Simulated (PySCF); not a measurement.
**[WO(CH3)5]−: forces at shaken geometries**

How stiff is [WO(CH3)5]−? Its atoms are displaced at random by several amounts. The species was built from a template and needn't be a known compound.

Program: PySCF 2.14.0. Level of theory: PBE, W def2-SVP with ECP60, O def2-SVP, C def2-SVP, H def2-SVP; scalar-relativistic core potentials, no spin–orbit coupling. These are calculated values, not measurements.

3 further runs of the same task are left out: 2 for a known fault of the program, 1 that didn't finish. Runs told in other sessions of the task aren't counted.

### 1 Where the work starts

22 atoms, charge -1, spin multiplicity 1.

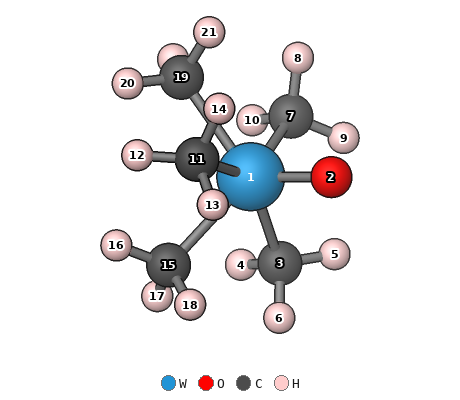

The geometry (tungsten blue, oxygen red, carbon dark grey, hydrogen pink); atoms are numbered from 1 in the order of the file.

Coordinates:

| atom | x (Å) | y (Å) | z (Å) |
| --- | --- | --- | --- |
| W1 | 0.13958 | -0.02885 | 0.08052 |
| O2 | 1.60350 | -0.13300 | 0.99431 |
| C3 | -0.93523 | 1.37024 | 1.46260 |
| H4 | -2.02137 | 1.41511 | 1.22178 |
| H5 | -0.84378 | 1.04351 | 2.52071 |
| H6 | -0.54289 | 2.40818 | 1.38557 |
| C7 | -1.08269 | -1.37535 | 1.38916 |
| H8 | -0.81163 | -2.44393 | 1.24542 |
| H9 | -0.94826 | -1.12673 | 2.46412 |
| H10 | -2.16862 | -1.28370 | 1.16170 |
| C11 | 1.45866 | -0.06064 | -1.75731 |
| H12 | 0.95347 | 0.00031 | -2.74282 |
| H13 | 2.17388 | 0.78964 | -1.68417 |
| H14 | 2.05129 | -1.00311 | -1.73312 |
| C15 | -0.37976 | 1.79822 | -1.12452 |
| H16 | -0.45873 | 1.58796 | -2.21348 |
| H17 | -1.30989 | 2.31368 | -0.79822 |
| H18 | 0.44860 | 2.53231 | -1.00573 |
| C19 | -0.59869 | -1.70821 | -1.22463 |
| H20 | -0.63594 | -1.43448 | -2.30210 |
| H21 | 0.11942 | -2.55454 | -1.13875 |
| H22 | -1.59466 | -2.10662 | -0.93021 |

Formal oxidation states: W +6. An earlier session relaxed this geometry at PBE, W def2-SVP with ECP60, O def2-SVP, C def2-SVP, H def2-SVP (singlet, point group C1).

Its energy there is -341.389821 Eh.

### 2 Atoms moved at random, σ = 0.1 Å

run.py (the lines that set the calculation) reads:

```python
mol = gto.M(atom='''
W      0.18920    -0.11433     0.16270
O      1.57219    -0.17239     0.98946
C     -0.91836     1.35234     1.45592
H     -1.97894     1.34249     1.24735
H     -0.82322     1.10060     2.64229
H     -0.54543     2.65557     1.36743
C     -1.17274    -1.44513     1.45355
H     -0.72332    -2.31947     1.06490
H     -0.87684    -1.16622     2.43119
H     -2.23464    -1.30607     1.02033
C      1.34672    -0.05702    -1.73625
H      0.88705    -0.06985    -2.83232
H      2.20955     0.90265    -1.56382
H      1.99050    -1.06620    -1.79089
C     -0.36583     1.83303    -1.05906
H     -0.49688     1.57216    -2.35780
H     -1.36458     2.29884    -0.63971
H      0.48837     2.60703    -1.02667
C     -0.65748    -1.91911    -1.06030
H     -0.59321    -1.37416    -2.30297
H      0.18209    -2.54107    -1.13150
H     -1.49794    -2.11369    -1.06299''',
    basis={'W': 'def2-SVP', 'O': 'def2-SVP', 'C': 'def2-SVP', 'H': 'def2-SVP'},
    ecp={'W': 'def2-SVP'},
    charge=-1, spin=0)
mf = dft.RKS(mol, xc='PBE')
mf.grids.atom_grid = (50, 194)
mf = mf.density_fit()  # fitting sets: W def2-universal-JKFIT, O def2-universal-JKFIT, C def2-universal-JKFIT, H def2-universal-JKFIT
mf.conv_tol = 1e-08; mf.max_cycle = 55
mf.kernel(dm0)  # dm0: the density of the relaxed state
```

Started as:

```
> OMP_NUM_THREADS=4 python run.py
```

Standard output:

```text
init E= -341.074885071202
  HOMO = -0.131049139197419  LUMO = 0.00263084147711368  gap/eV = 3.63762
cycle= 1 E= -341.09928670369  delta_E= -0.0244  |g|= 0.576  |ddm|= 1.18
  HOMO = 0.0210508054216958  LUMO = 0.117678826931905  gap/eV = 2.62938
cycle= 2 E= -340.619072496941  delta_E= 0.48  |g|= 1.56  |ddm|= 2.11
  HOMO = -0.0188306341360835  LUMO = 0.116714074459836  gap/eV = 3.68836
cycle= 3 E= -341.177649390533  delta_E= -0.559  |g|= 0.137  |ddm|= 1.46
  HOMO = -0.0302128245467514  LUMO = 0.103157568281232  gap/eV = 3.62919
cycle= 4 E= -341.181226824412  delta_E= -0.00358  |g|= 0.0725  |ddm|= 0.277
  HOMO = -0.0271468531431296  LUMO = 0.108321980441603  gap/eV = 3.68629
cycle= 5 E= -341.18225502226  delta_E= -0.00103  |g|= 0.0372  |ddm|= 0.115
  HOMO = -0.0267028257182211  LUMO = 0.107780906923209  gap/eV = 3.65949
cycle= 6 E= -341.182601262993  delta_E= -0.000346  |g|= 0.0101  |ddm|= 0.0437
  HOMO = -0.0274483391850815  LUMO = 0.107325500153593  gap/eV = 3.66738
cycle= 7 E= -341.182627828527  delta_E= -2.66e-05  |g|= 0.00435  |ddm|= 0.0159
  HOMO = -0.0273218038713665  LUMO = 0.107463993917988  gap/eV = 3.66771
cycle= 8 E= -341.182631638036  delta_E= -3.81e-06  |g|= 0.00171  |ddm|= 0.00512
  HOMO = -0.0273039074462744  LUMO = 0.107393260305171  gap/eV = 3.66530
cycle= 9 E= -341.182632357962  delta_E= -7.2e-07  |g|= 0.000695  |ddm|= 0.00229
  HOMO = -0.0272852962527601  LUMO = 0.107430824719115  gap/eV = 3.66581
cycle= 10 E= -341.182632464726  delta_E= -1.07e-07  |g|= 0.000168  |ddm|= 0.000777
  HOMO = -0.0272870873941464  LUMO = 0.107422997248151  gap/eV = 3.66565
cycle= 11 E= -341.182632471671  delta_E= -6.95e-09  |g|= 5.3e-05  |ddm|= 0.00024
  HOMO = -0.0272826528419543  LUMO = 0.107433448021536  gap/eV = 3.66581
Extra cycle  E= -341.182632467547  delta_E= 4.12e-09  |g|= 0.000134  |ddm|= 0.000231
converged SCF energy = -341.182632467547
```

It took 13 s on 4 threads of Arm Neoverse V1, shared host.

Result: E = -341.182632 Eh (+5.638 eV from the relaxed state), HOMO -0.74 eV, LUMO 2.92 eV, Mulliken charge on W1 +0.67 e, largest force component 15.954 eV/Å. 

| atom | Fx | Fy | Fz (eV/Å) |
| --- | --- | --- | --- |
| W1 | -8.139 | 1.905 | -4.840 |
| O2 | 6.410 | -0.656 | 3.955 |
| C3 | 2.313 | 2.500 | 2.509 |
| H4 | -1.049 | 0.118 | -0.240 |
| H5 | -0.146 | 0.475 | -2.190 |
| H6 | -0.993 | -3.624 | 0.237 |
| C7 | -0.812 | 1.822 | -2.515 |
| H8 | 0.254 | -1.952 | 0.142 |
| H9 | -0.334 | 0.216 | 1.790 |
| H10 | 1.182 | -0.207 | 1.154 |
| C11 | 2.744 | -0.040 | -1.232 |
| H12 | 0.614 | 0.573 | 1.932 |
| H13 | -2.165 | -2.477 | -0.848 |
| H14 | -0.699 | 1.549 | 0.290 |
| C15 | -0.639 | -0.210 | -2.431 |
| H16 | 0.156 | 0.792 | 3.524 |
| H17 | 1.565 | -0.479 | -0.928 |
| H18 | -0.991 | -0.703 | 0.097 |
| C19 | 15.837 | 8.652 | -4.348 |
| H20 | -0.211 | -1.496 | 3.000 |
| H21 | 1.058 | -2.096 | 0.009 |
| H22 | -15.954 | -4.664 | 0.933 |

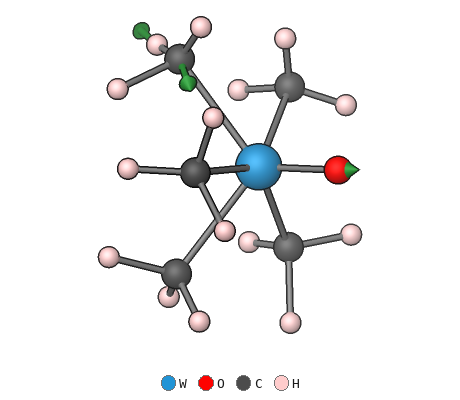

Forces as arrows, the longest for the largest force.

### 3 Atoms moved at random, σ = 0.15 Å

run.py (the lines that set the calculation) reads:

```python
mol = gto.M(atom='''
W      0.04971    -0.19009     0.17079
O      1.37326    -0.44507     0.81447
C     -0.71536     1.26972     1.31069
H     -1.98288     1.39510     1.44234
H     -0.75101     0.74617     2.41713
H     -0.73280     2.50032     1.42633
C     -0.97177    -1.27670     1.34705
H     -0.54500    -2.35774     1.22132
H     -1.13604    -0.86944     2.38577
H     -2.32374    -1.55221     1.46733
C      1.74891     0.00686    -1.88523
H      0.95482     0.22070    -2.68200
H      2.33665     0.96682    -1.70849
H      1.70410    -0.97327    -1.74772
C     -0.38173     1.68793    -1.14463
H     -0.56868     1.42165    -2.28161
H     -1.19904     2.44542    -0.80677
H      0.37033     2.68470    -0.99940
C     -0.70711    -1.78503    -1.43157
H     -0.41669    -1.45911    -2.30710
H      0.07966    -2.58428    -1.01740
H     -1.56935    -1.85244    -0.72049''',
    basis={'W': 'def2-SVP', 'O': 'def2-SVP', 'C': 'def2-SVP', 'H': 'def2-SVP'},
    ecp={'W': 'def2-SVP'},
    charge=-1, spin=0)
mf = dft.RKS(mol, xc='PBE')
mf.grids.atom_grid = (50, 194)
mf = mf.density_fit()  # fitting sets: W def2-universal-JKFIT, O def2-universal-JKFIT, C def2-universal-JKFIT, H def2-universal-JKFIT
mf.conv_tol = 1e-08; mf.max_cycle = 55
mf.kernel(dm0)  # dm0: the density of the relaxed state
```

Started as:

```
> OMP_NUM_THREADS=4 python run.py
```

Standard output:

```text
init E= -340.828518856846
  HOMO = -0.224027478153562  LUMO = -0.14313814895193  gap/eV = 2.20111
cycle= 1 E= -340.805088577883  delta_E= 0.0234  |g|= 1.01  |ddm|= 2.34
  HOMO = 0.135374669320147  LUMO = 0.155708499524653  gap/eV = 0.55331
cycle= 2 E= -339.486105035127  delta_E= 1.32  |g|= 2.51  |ddm|= 4.99
  HOMO = 0.0118306200970189  LUMO = 0.083007856816284  gap/eV = 1.93683
cycle= 3 E= -340.916951811899  delta_E= -1.43  |g|= 0.616  |ddm|= 4.32
  HOMO = -0.00262935534049191  LUMO = 0.0859521090394253  gap/eV = 2.41042
cycle= 4 E= -340.970452008463  delta_E= -0.0535  |g|= 0.451  |ddm|= 1.42
  HOMO = -0.00144963013601121  LUMO = 0.0712286042032915  gap/eV = 1.97768
cycle= 5 E= -341.035722417616  delta_E= -0.0653  |g|= 0.135  |ddm|= 0.818
  HOMO = 0.00651773382731946  LUMO = 0.0793427791213581  gap/eV = 1.98167
cycle= 6 E= -341.039369374344  delta_E= -0.00365  |g|= 0.0758  |ddm|= 0.245
  HOMO = 0.00307528519893907  LUMO = 0.0765693995469228  gap/eV = 1.99988
cycle= 7 E= -341.041108632703  delta_E= -0.00174  |g|= 0.0148  |ddm|= 0.116
  HOMO = 0.00364541025913923  LUMO = 0.0769944898552026  gap/eV = 1.99593
cycle= 8 E= -341.041155671876  delta_E= -4.7e-05  |g|= 0.00669  |ddm|= 0.0265
  HOMO = 0.00347161714035593  LUMO = 0.0769056521960678  gap/eV = 1.99824
cycle= 9 E= -341.041167040162  delta_E= -1.14e-05  |g|= 0.00301  |ddm|= 0.00824
  HOMO = 0.00347043093321631  LUMO = 0.0769303242111334  gap/eV = 1.99895
cycle= 10 E= -341.04116943717  delta_E= -2.4e-06  |g|= 0.00108  |ddm|= 0.00338
  HOMO = 0.00348560487571348  LUMO = 0.0769597980654488  gap/eV = 1.99933
cycle= 11 E= -341.041169801733  delta_E= -3.65e-07  |g|= 0.000302  |ddm|= 0.0014
  HOMO = 0.00347140011013636  LUMO = 0.0769469459426091  gap/eV = 1.99937
cycle= 12 E= -341.041169824301  delta_E= -2.26e-08  |g|= 9.82e-05  |ddm|= 0.000429
  HOMO = 0.00347445352019093  LUMO = 0.0769515018285141  gap/eV = 1.99941
cycle= 13 E= -341.041169826754  delta_E= -2.45e-09  |g|= 2.92e-05  |ddm|= 0.000139
  HOMO = 0.00347380268770436  LUMO = 0.0769522046130966  gap/eV = 1.99945
Extra cycle  E= -341.041169821538  delta_E= 5.22e-09  |g|= 0.000131  |ddm|= 0.00022
converged SCF energy = -341.041169821538
```

Run time: 16 s. Hardware: 4 threads of Arm Neoverse V1, shared host.

It gives: E = -341.041170 Eh (+9.487 eV from the relaxed state), HOMO 0.09 eV, LUMO 2.09 eV, Mulliken charge on W1 +0.60 e, largest force component 19.514 eV/Å. The highest filled level lies above zero; it isn't the detachment energy.

| atom | Fx | Fy | Fz (eV/Å) |
| --- | --- | --- | --- |
| W1 | -13.849 | 7.412 | -17.748 |
| O2 | 19.514 | -3.388 | 9.871 |
| C3 | -5.670 | 3.698 | 5.877 |
| H4 | 2.313 | -0.945 | -1.065 |
| H5 | 0.740 | 1.949 | -1.226 |
| H6 | 1.220 | -2.468 | -0.354 |
| C7 | -7.377 | -5.836 | 4.224 |
| H8 | -0.540 | 1.074 | 1.041 |
| H9 | 1.206 | -0.721 | 0.129 |
| H10 | 3.135 | 0.578 | -1.390 |
| C11 | -3.024 | 5.896 | -1.459 |
| H12 | 1.068 | -0.041 | 0.571 |
| H13 | -0.051 | -1.763 | 0.257 |
| H14 | 1.569 | -4.973 | 0.868 |
| C15 | 0.454 | 3.308 | -0.459 |
| H16 | 0.473 | 0.767 | 1.635 |
| H17 | -0.182 | -1.566 | -0.255 |
| H18 | -0.595 | -2.689 | -0.909 |
| C19 | 0.838 | -3.006 | 8.716 |
| H20 | 0.612 | 1.984 | -5.465 |
| H21 | -1.419 | 0.966 | -1.007 |
| H22 | -0.433 | -0.236 | -1.851 |

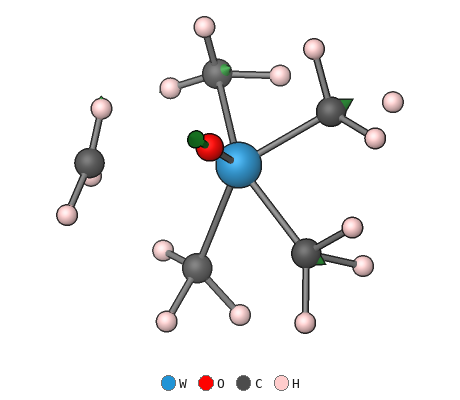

Forces as arrows, the longest for the largest force.

### 4 Atoms moved at random, σ = 0.03 Å

run.py (the lines that set the calculation) reads:

```python
mol = gto.M(atom='''
W      0.20001    -0.02447     0.02367
O      1.58848    -0.08070     0.98070
C     -0.93527     1.38122     1.46264
H     -2.02023     1.39051     1.20964
H     -0.85072     1.08629     2.53064
H     -0.54927     2.37513     1.43820
C     -1.09459    -1.38203     1.42436
H     -0.75068    -2.47539     1.27009
H     -0.93349    -1.10226     2.53468
H     -2.21025    -1.26847     1.14265
C      1.46408    -0.07822    -1.81012
H      0.98010     0.01769    -2.73248
H      2.16860     0.81839    -1.68401
H      2.00559    -0.96385    -1.75307
C     -0.39325     1.77225    -1.08842
H     -0.46510     1.54623    -2.19803
H     -1.31186     2.27698    -0.85347
H      0.50069     2.58084    -1.01656
C     -0.62054    -1.71809    -1.17048
H     -0.67501    -1.46060    -2.35379
H      0.13120    -2.53582    -1.14224
H     -1.61223    -2.15562    -0.94380''',
    basis={'W': 'def2-SVP', 'O': 'def2-SVP', 'C': 'def2-SVP', 'H': 'def2-SVP'},
    ecp={'W': 'def2-SVP'},
    charge=-1, spin=0)
mf = dft.RKS(mol, xc='PBE')
mf.grids.atom_grid = (50, 194)
mf = mf.density_fit()  # fitting sets: W def2-universal-JKFIT, O def2-universal-JKFIT, C def2-universal-JKFIT, H def2-universal-JKFIT
mf.conv_tol = 1e-08; mf.max_cycle = 55
mf.kernel(dm0)  # dm0: the density of the relaxed state
```

Started as:

```
> OMP_NUM_THREADS=4 python run.py
```

Standard output:

```text
init E= -341.344670217243
  HOMO = -0.041771889342602  LUMO = 0.0938572920186331  gap/eV = 3.69066
cycle= 1 E= -341.353955081391  delta_E= -0.00928  |g|= 0.139  |ddm|= 0.501
  HOMO = -0.0182823707486826  LUMO = 0.104298669063335  gap/eV = 3.33560
cycle= 2 E= -341.312602011764  delta_E= 0.0414  |g|= 0.462  |ddm|= 0.546
  HOMO = -0.0266373515429628  LUMO = 0.104752923200681  gap/eV = 3.57531
cycle= 3 E= -341.357642483665  delta_E= -0.045  |g|= 0.0829  |ddm|= 0.381
  HOMO = -0.0269918787681256  LUMO = 0.10705991302482  gap/eV = 3.64774
cycle= 4 E= -341.358891623323  delta_E= -0.00125  |g|= 0.039  |ddm|= 0.111
  HOMO = -0.0276585918006447  LUMO = 0.104453449958167  gap/eV = 3.59495
cycle= 5 E= -341.359261389954  delta_E= -0.00037  |g|= 0.00966  |ddm|= 0.0492
  HOMO = -0.0275003853732834  LUMO = 0.105358751450213  gap/eV = 3.61528
cycle= 6 E= -341.359286235316  delta_E= -2.48e-05  |g|= 0.00304  |ddm|= 0.0149
  HOMO = -0.027506316888168  LUMO = 0.105226923957731  gap/eV = 3.61186
cycle= 7 E= -341.35928844904  delta_E= -2.21e-06  |g|= 0.00108  |ddm|= 0.00424
  HOMO = -0.027526482403271  LUMO = 0.105218921221732  gap/eV = 3.61219
cycle= 8 E= -341.359288680938  delta_E= -2.32e-07  |g|= 0.000442  |ddm|= 0.00133
  HOMO = -0.0275251586270109  LUMO = 0.105220515734264  gap/eV = 3.61219
cycle= 9 E= -341.359288728807  delta_E= -4.79e-08  |g|= 0.000104  |ddm|= 0.000466
  HOMO = -0.0275194804703176  LUMO = 0.105224093047879  gap/eV = 3.61214
cycle= 10 E= -341.359288731084  delta_E= -2.28e-09  |g|= 2.83e-05  |ddm|= 0.00011
  HOMO = -0.0275231444868247  LUMO = 0.10522035128905  gap/eV = 3.61213
Extra cycle  E= -341.359288729781  delta_E= 1.3e-09  |g|= 8.25e-05  |ddm|= 0.000104
converged SCF energy = -341.359288729781
```

Wall time 12 s (4 threads of Arm Neoverse V1, shared host).

It gives: E = -341.359289 Eh (+0.831 eV from the relaxed state), HOMO -0.75 eV, LUMO 2.86 eV, Mulliken charge on W1 +0.73 e, largest force component 3.634 eV/Å. 

| atom | Fx | Fy | Fz (eV/Å) |
| --- | --- | --- | --- |
| W1 | -3.634 | -0.018 | 0.522 |
| O2 | 2.086 | -0.226 | 0.986 |
| C3 | -0.292 | -1.647 | 0.093 |
| H4 | 0.089 | 0.102 | -0.009 |
| H5 | -0.028 | -0.317 | -0.009 |
| H6 | 0.475 | 1.563 | -0.387 |
| C7 | 0.151 | -0.130 | 0.221 |
| H8 | -0.586 | 1.100 | 0.216 |
| H9 | -0.310 | -0.328 | -1.211 |
| H10 | 1.205 | -0.271 | 0.434 |
| C11 | 0.280 | 3.001 | 2.140 |
| H12 | -1.107 | 0.127 | -2.027 |
| H13 | -0.420 | -0.835 | -0.219 |
| H14 | 1.557 | -2.299 | 0.000 |
| C15 | 2.708 | 1.027 | -1.533 |
| H16 | 0.153 | 0.105 | 0.489 |
| H17 | -1.003 | 0.617 | 0.668 |
| H18 | -1.695 | -1.376 | -0.088 |
| C19 | 0.346 | 0.379 | -2.759 |
| H20 | 0.114 | -0.360 | 2.068 |
| H21 | -0.034 | -0.212 | 0.064 |
| H22 | -0.057 | -0.001 | 0.344 |

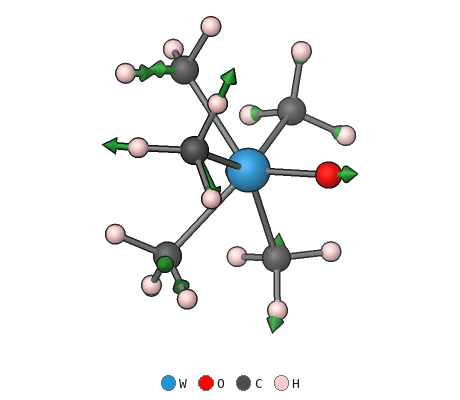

Forces as arrows, the longest for the largest force.

### 5 Results

| σ (Å) | energy rise (eV) | harmonic estimate −½ F·u (eV) | largest force component (eV/Å) |
| --- | --- | --- | --- |
| 0.1 | 5.638 | 5.239 | 15.95 |
| 0.15 | 9.487 | 9.020 | 19.51 |
| 0.03 | 0.831 | 0.814 | 3.63 |

Every displacement raises the energy. For a harmonic well the rise equals −½ F·u; the two differ by at most 7 % here (a move with σ = 0.1 Å), from anharmonicity, the grid and the small forces left at the relaxed point. The largest moves cost over 1 eV, far outside the harmonic range, so agreement there can come from errors that cancel between squeezed and stretched bonds. The bases are small and lack diffuse functions. Spin–orbit coupling is left out.
